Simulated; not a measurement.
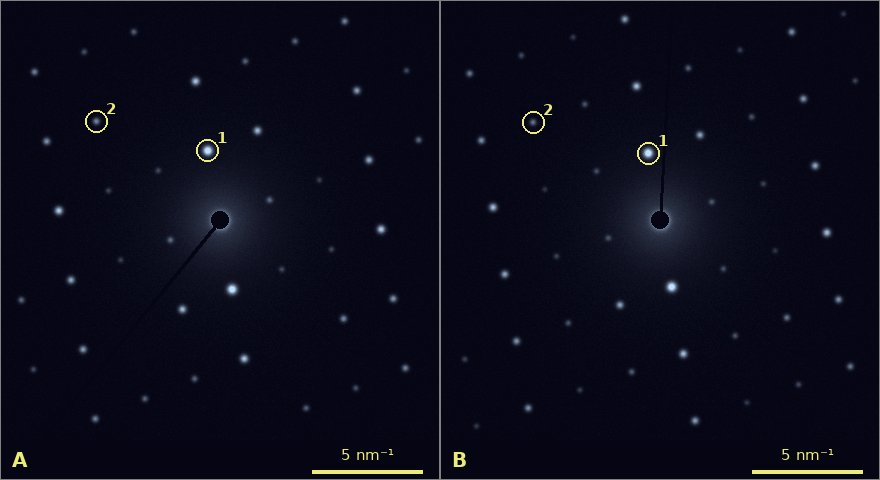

Kinematic electron diffraction patterns (120 kV, B = 0.5 Å², same scale) along [011] of the run's own cell, for the start and the end of one relaxation of Cs2VO2 with DFT, PAW plane waves, r2scan. k mesh 7×7×7. The start is a generated model structure, and the relaxation ends in the nearest stationary point of its symmetry, not necessarily the ground state. Spot 1 is 0 -1 1 and spot 2 is 2 -2 2 in both.

Start structure:

```
Cs O V
1.0
     0.00000    4.29008    0.00000
     4.29008    0.00000    0.00000
     2.14504    2.14504   -6.76877
Cs O V
2 2 1
Direct
  0.34510 0.34510 0.30980
  0.65490 0.65490 0.69020
  0.12730 0.12730 0.74540
  0.87270 0.87270 0.25460
  0.00000 0.00000 0.00000
```

Which pattern belongs to the start structure, and which to the relaxed one?

A is the start: its cell gives d(1) = 3.109 Å, d(2) = 1.384 Å and an angle of 41.5°. B is the relaxed structure, with d(1) = 3.224 Å (+3.7 %), d(2) = 1.368 Å (-1.2 %) and 42.5°.

Summarise the relaxation behind the change.

The volume changed by +6.0 % to 26.41 Å³ an atom; with the mean shift removed, the atoms moved by up to 0.22 Å relative to the cell; the space group stayed I4/mmm (No. 139); the free energy fell by 45 meV an atom. Relaxed cell: a = 4.137 Å, b = 4.137 Å, c = 8.253 Å, α = 75.48°, β = 75.48°, γ = 90.00°.

Timing: the run behind this (5 atoms in its input) needed 91 s on 2 threads of AMD EPYC 9R14 (Zen 4). The command was `dft run input.yaml --threads 2 --pin off --max-ram 3584MiB --backend cpu --events-out ev --progress --plain --runs-dir out`. The host was shared, and the program was a development build.
